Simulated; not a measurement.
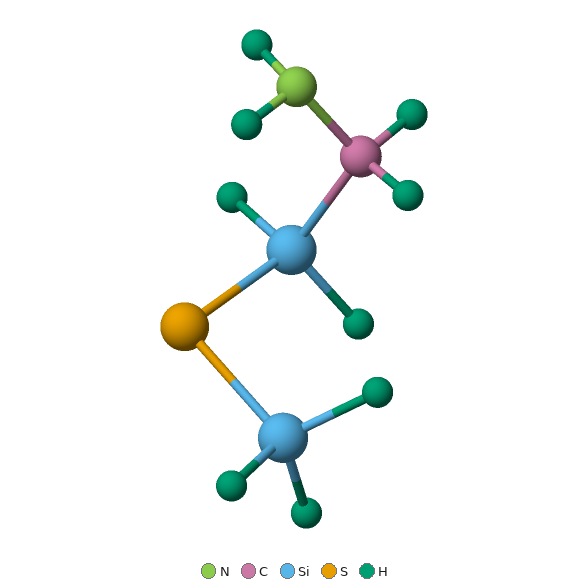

(Drawn from a calculation with the program.)

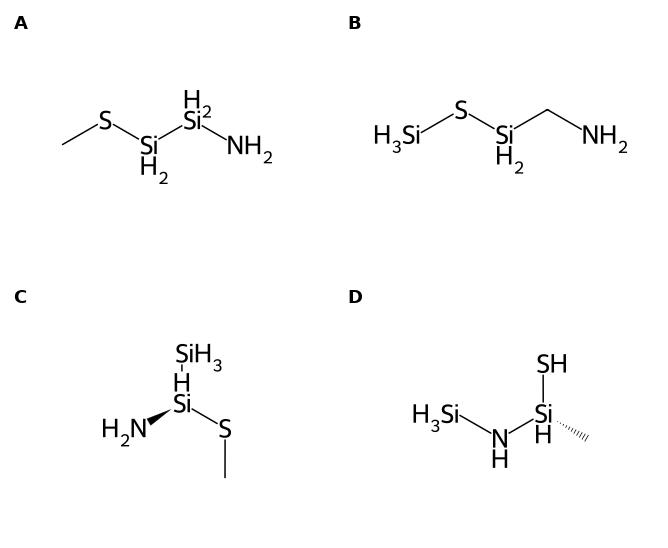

Question: The first picture shows one of the molecules drawn in the second. Which?

Answer: B, `NC[SiH2]S[SiH3]`.

Run times: 4 timed runs behind this needed 25 to 92 s of wall time each, on 2 threads of AMD EPYC 7R13, plus one NVIDIA H100 GPU for 2 of the runs. Shared hosts and GPUs; development build.
